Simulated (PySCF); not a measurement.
# C5H8NO2−: a tour of settings

Aim: see how C5H8NO2− (`C=C([O-])C(=O)N(C)C`) answers to the choice of functional, basis, grid and SCF options.

Programs: PySCF 2.14.0, with density-fitted response routines of our own. Each step states its level of theory. These are calculated values for one molecule in the gas phase, unless marked as measured. Atoms count from 0, in the outputs and in this text.

**1. The molecule as given**

16 atoms, charge -1, multiplicity 1; geometry from: GFN2-xTB.

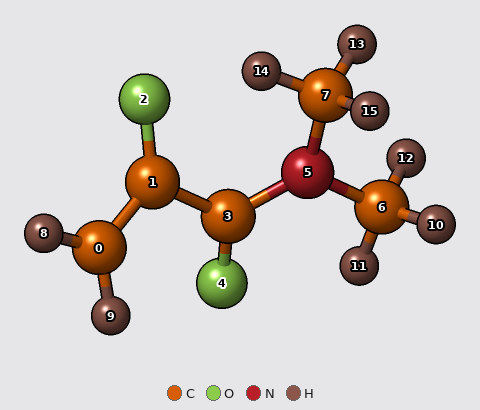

As it starts; carbon orange, oxygen green, nitrogen red, hydrogen brown, atoms numbered.

**2. Nuclear shieldings: PBE0/pcSseg-1**

Job settings and geometry (Å):

```
{"job": {"kind": "nmr", "xc": "PBE0", "basis": "pcSseg-1"}, "charge": -1, "multiplicity": 1}
C      1.562741    -0.039715    -2.347085
C      1.375497     0.239213    -1.029941
O      1.964679     1.150550    -0.352412
C      0.325464    -0.645943    -0.383854
O      0.129040    -1.810189    -0.739007
N     -0.455285    -0.126375     0.617191
C     -1.507772    -0.927480     1.188471
C     -0.364743     1.220345     1.109756
H      2.256582     0.529840    -2.946061
H      1.030485    -0.842560    -2.827149
H     -2.487164    -0.464104     1.014991
H     -1.475942    -1.904652     0.707506
H     -1.365200    -1.043897     2.269743
H     -0.326987     1.216444     2.205320
H      0.564628     1.643382     0.706597
H     -1.233621     1.814085     0.794524
```

With the program's defaults for keys left out, this is: GIAO PBE0/pcSseg-1 NMR shielding, non-relativistic, gas phase.

On the command line:

```
OMP_NUM_THREADS=1 python probes_run.py task.json out
```

The driver reads the jobs from task.json and runs them one after another.

What it wrote:

```text
coarse grid: 13624 points
cycle   1  E = -399.7181609437  dE =  1.273e+00  |g| = 1.170e+00  |ddm| = 3.573e+00
cycle   2  E = -397.6923476050  dE =  2.026e+00  |g| = 2.972e+00  |ddm| = 1.046e+01
cycle   3  E = -399.9211344247  dE = -2.229e+00  |g| = 5.684e-01  |ddm| = 1.025e+01
cycle   4  E = -399.9847960882  dE = -6.366e-02  |g| = 2.492e-01  |ddm| = 8.085e-01
cycle   5  E = -399.9960259463  dE = -1.123e-02  |g| = 9.839e-02  |ddm| = 2.960e-01
cycle   6  E = -399.9980852789  dE = -2.059e-03  |g| = 2.764e-02  |ddm| = 1.067e-01
cycle   7  E = -399.9982237663  dE = -1.385e-04  |g| = 1.084e-02  |ddm| = 2.888e-02
cycle   8  E = -399.9982495855  dE = -2.582e-05  |g| = 1.821e-03  |ddm| = 9.508e-03
cycle   9  E = -399.9982501714  dE = -5.859e-07  |g| = 8.825e-04  |ddm| = 2.837e-03
final grid: 132424 points
cycle  10  E = -400.0655913451  dE = -1.331e-05  |g| = 1.484e-02  |ddm| = 2.760e-02
cycle  11  E = -400.0654646123  dE =  1.267e-04  |g| = 2.943e-02  |ddm| = 3.765e-02
cycle  12  E = -400.0656340076  dE = -1.694e-04  |g| = 2.183e-03  |ddm| = 2.754e-02
cycle  13  E = -400.0656350665  dE = -1.059e-06  |g| = 3.294e-04  |ddm| = 2.198e-03
cycle  14  E = -400.0656350755  dE = -9.003e-09  |g| = 2.550e-04  |ddm| = 4.643e-04
cycle  15  E = -400.0656350893  dE = -1.379e-08  |g| = 5.291e-05  |ddm| = 2.872e-04
cycle  16  E = -400.0656350898  dE = -5.043e-10  |g| = 1.610e-05  |ddm| = 5.999e-05
converged SCF energy = -400.0656350898

GIAO shielding tensors (ppm)
atom      isotropic    diamagn.    paramagn.     s11        s22        s33       span
  0 C      113.815     255.883    -142.068     31.368    149.242    160.835    129.468
  1 C       13.374     244.346    -230.973    -93.441     42.737     90.824    184.265
  2 O       51.340     404.387    -353.047   -134.568    -32.560    321.148    455.717
  3 C       11.384     249.381    -237.997    -73.622      6.912    100.861    174.483
  4 O      -37.913     404.015    -441.928   -280.007   -163.665    329.933    609.939
  5 N      154.629     331.500    -176.871     60.040    174.182    229.664    169.624
  6 C      150.272     245.970     -95.699    124.093    143.147    183.574     59.481
  7 C      150.133     247.114     -96.981    127.224    138.373    184.803     57.578
  8 H       28.796      31.219      -2.423     26.047     27.555     32.785      6.738
  9 H       27.837      33.066      -5.229     24.294     26.598     32.620      8.326
 10 H       30.036      30.444      -0.408     25.656     28.284     36.169     10.513
 11 H       26.470      31.014      -4.544     20.805     27.811     30.794      9.988
 12 H       30.027      30.196      -0.168     25.498     28.411     36.173     10.675
 13 H       29.834      31.051      -1.217     26.068     27.546     35.888      9.820
 14 H       21.736      28.454      -6.718     11.861     20.625     32.721     20.860
 15 H       29.718      31.184      -1.466     25.817     27.753     35.585      9.768
```

Run time: 29 s. Hardware: 1 thread of AMD EPYC 7R43, shared host; peak memory 0.78 GiB.

Shifts follow as δ = σ(reference) − σ, with reference shieldings (ppm) from runs at the same level and on the same kind of geometry: 1H TMS 31.72, 13C TMS 186.9, 15N NH3 267.7, 17O H2O 336.1. The references are single molecules in the gas phase, so shifts against H2O, NH3, PH3, H3PO4 or CFCl3 are not on the usual liquid scales and can be off by tens of ppm. Atoms listed in one row are averaged.

```
        atoms                               environment  σ (ppm)  δ (ppm)
           C3                     amide carbonyl carbon     11.4    175.5
           C1                α carbon of a C=C–C=O unit     13.4    173.6
           C0                β carbon of a C=C–C=O unit    113.8     73.1
           C7                 methyl carbon bonded to N    150.1     36.8
           C6                 methyl carbon bonded to N    150.3     36.7
H13, H14, H15   hydrogen on a methyl carbon bonded to N    27.10     4.62
           H9  hydrogen on a β carbon of a C=C–C=O unit    27.84     3.88
           H8  hydrogen on a β carbon of a C=C–C=O unit    28.80     2.92
H10, H11, H12   hydrogen on a methyl carbon bonded to N    28.84     2.87
           O4                amide-type carbonyl oxygen    -37.9    374.0
           O2                        oxygen bonded to C     51.3    284.7
           N5                       amide-type nitrogen    154.6    113.1
```

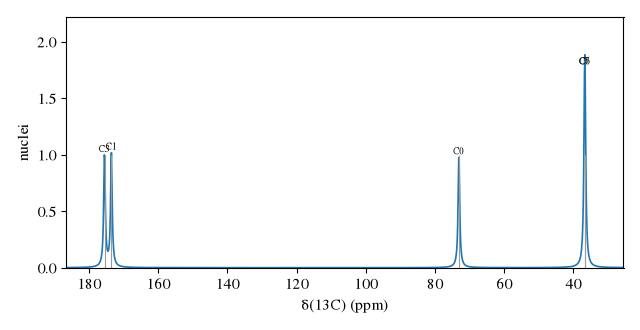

13C lines at the computed shifts, without couplings. Lines are broadened to a width of 0.56 ppm (Lorentzian).

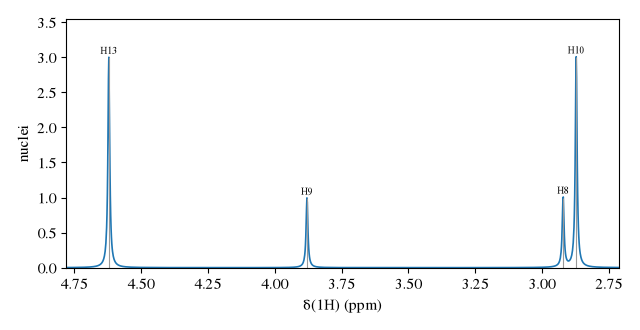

1H lines at the computed shifts, without couplings. Lines are broadened to a width of 0.01 ppm (Lorentzian).

The run also stored atomic charges by several schemes (e):

```
atoms  Mulliken    IAO  Hirshfeld  ESP fit
   C0     -0.33  -0.54      -0.27    -0.99
   C1      0.11   0.20       0.01     0.51
   O2     -0.62  -0.68      -0.41    -0.71
   C3      0.48   0.37       0.15     0.31
   O4     -0.51  -0.56      -0.33    -0.57
   N5     -0.68  -0.17      -0.05     0.11
   C6     -0.06  -0.31      -0.08    -0.28
   C7     -0.06  -0.33      -0.10    -0.45
```

Hirshfeld charges:

C0 -0.27; C1 0.01; O2 -0.41; C3 0.15; O4 -0.33; N5 -0.05; C6 -0.08; C7 -0.10; H8 -0.01; H9 -0.02; H10 0.02; H11 0.03; H12 0.02; H13 0.02; H14 0.02; H15 0.01

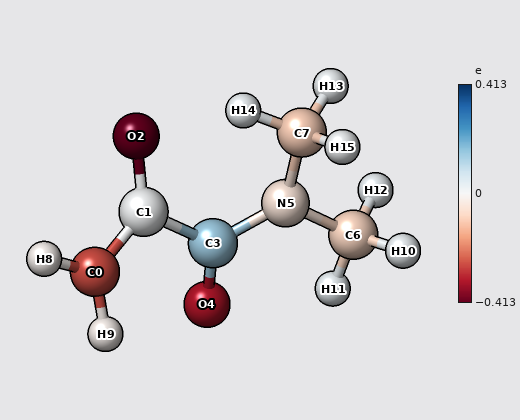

Hirshfeld charges, as colours on the atoms.

Mayer bond orders: C0–C1 1.61, C1–O2 1.57, C1–C3 0.90, C3–O4 1.79, C3–N5 1.07, N5–C6 0.98, N5–C7 0.95.

**3. TDDFT and polarisability: PBE0/def2-SVPD**

Same as in step 2 but for these lines:

```diff
@@ -1,2 +1,2 @@
-{"job": {"kind": "nmr", "xc": "PBE0", "basis": "pcSseg-1"}, "charge": -1, "multiplicity": 1}
+{"job": {"kind": "uv", "xc": "PBE0", "basis": "def2-SVPD", "nstates": 6, "ntriplets": 2}, "charge": -1, "multiplicity": 1}
 C      1.562741    -0.039715    -2.347085
```

Level: TDDFT PBE0/def2-SVPD, vertical, gas phase, core orbitals frozen in the response.

What it wrote:

```text
coarse grid: 13624 points
cycle   1  E = -399.5027398509  dE =  1.198e+00  |g| = 1.122e+00  |ddm| = 5.911e+00
cycle   2  E = -396.8658320427  dE =  2.637e+00  |g| = 3.006e+00  |ddm| = 1.578e+02
cycle   3  E = -399.6568235839  dE = -2.791e+00  |g| = 7.043e-01  |ddm| = 1.578e+02
cycle   4  E = -399.7688244359  dE = -1.120e-01  |g| = 1.913e-01  |ddm| = 1.115e+00
cycle   5  E = -399.7756107606  dE = -6.786e-03  |g| = 1.146e-01  |ddm| = 6.047e-01
cycle   6  E = -399.7785275482  dE = -2.917e-03  |g| = 3.085e-02  |ddm| = 1.917e-01
cycle   7  E = -399.7787197002  dE = -1.922e-04  |g| = 1.117e-02  |ddm| = 5.915e-02
cycle   8  E = -399.7787463584  dE = -2.666e-05  |g| = 1.950e-03  |ddm| = 1.804e-02
cycle   9  E = -399.7787470740  dE = -7.156e-07  |g| = 1.017e-03  |ddm| = 6.328e-03
final grid: 132424 points
cycle  10  E = -399.8445495217  dE = -2.029e-05  |g| = 1.394e-02  |ddm| = 1.357e-01
cycle  11  E = -399.8444299753  dE =  1.195e-04  |g| = 2.786e-02  |ddm| = 5.505e-02
cycle  12  E = -399.8445894513  dE = -1.595e-04  |g| = 2.160e-03  |ddm| = 3.746e-02
cycle  13  E = -399.8445905456  dE = -1.094e-06  |g| = 3.237e-04  |ddm| = 4.513e-03
cycle  14  E = -399.8445905543  dE = -8.682e-09  |g| = 2.629e-04  |ddm| = 8.003e-04
cycle  15  E = -399.8445905692  dE = -1.489e-08  |g| = 4.813e-05  |ddm| = 4.749e-04
cycle  16  E = -399.8445905696  dE = -4.445e-10  |g| = 1.552e-05  |ddm| = 1.063e-04
converged SCF energy = -399.8445905696

Static polarisability (au): isotropic 91.507, principal 67.294 87.656 119.572

Singlet excitations
state   eV       nm        f      main configurations
  1   3.5394    350.3   0.00147   H->L 0.98
  2   3.9226    316.1   0.06693   H->L+1 0.80, H-1->L+1 0.16
  3   4.0354    307.2   0.03056   H-1->L+1 0.81, H->L+1 0.17
  4   4.2742    290.1   0.01207   H-1->L 0.97
  5   4.4237    280.3   0.00111   H->L+2 0.98
  6   4.5248    274.0   0.02004   H->L+3 0.94

Triplet excitations (Tamm-Dancoff, eV): 2.7027 3.5274
```

Wall time 35 s (1 thread of AMD EPYC 7R43, shared host); peak memory 0.94 GiB.

Frontier orbitals and where they lie:

```
orbital     eV                        atoms
 HOMO−3  -3.44     O4 60 %, O2 16 %, C3 7 %
 HOMO−2  -2.82     N5 43 %, O4 26 %, C7 7 %
 HOMO−1  -1.26     O2 60 %, O4 10 %, C1 9 %
   HOMO  -0.43    C0 36 %, O2 32 %, C1 17 %
   LUMO   3.82  C6 29 %, H10 14 %, H12 14 %
 LUMO+1   4.34    C3 27 %, O4 18 %, C0 12 %
 LUMO+2   4.73  C7 22 %, H13 15 %, H15 15 %
```

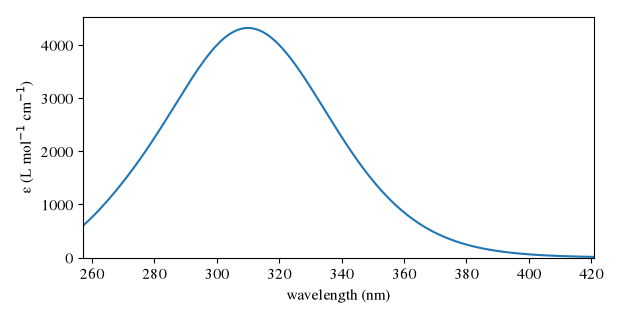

Absorption spectrum: each of the 6 states is a Gaussian band of 0.4 eV half-width at 1/e. Beyond the last state computed it falls off for lack of states.

Further results of this job:

```
           property  computed
polarisability (Å³)     13.56
 HOMO–LUMO gap (eV)      4.25
      −ε(HOMO) (eV)      0.43
```

(Part 1 of 2 ends here.)
